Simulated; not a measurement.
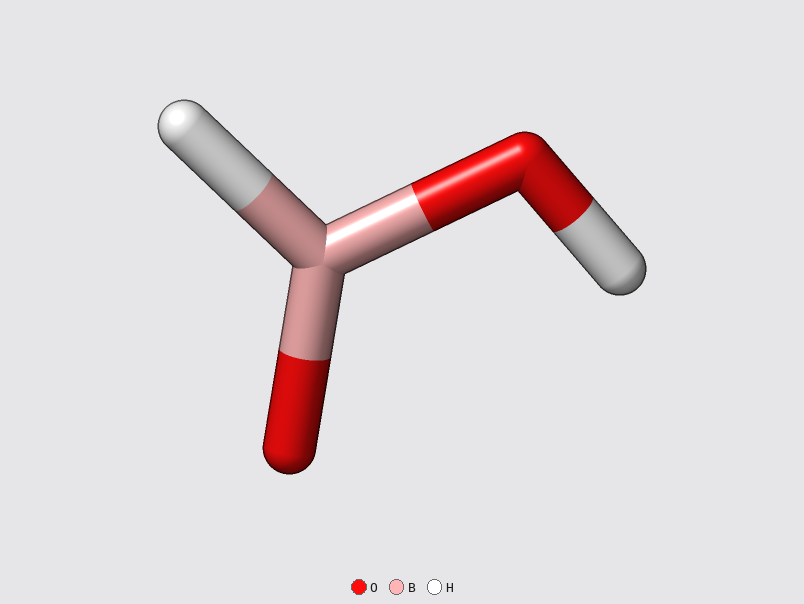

State: charge −1, singlet. The geometry was computed by an optimisation with PBE0-D4/def2-TZVPD. No frequency run is at hand to confirm it as a minimum. Method: RHF-CCSD(T), frozen core/def2-TZVPPD.

Predict the main results.

The species is BH₂O₂⁻.
- T1 diagnostic: 0.018

The CCSD(T)/def2-TZVPPD run behind this (5 atoms in its input) took 12 s (wall time) on 2 threads of AMD EPYC 7B13. The host was shared, and the program was a development build.
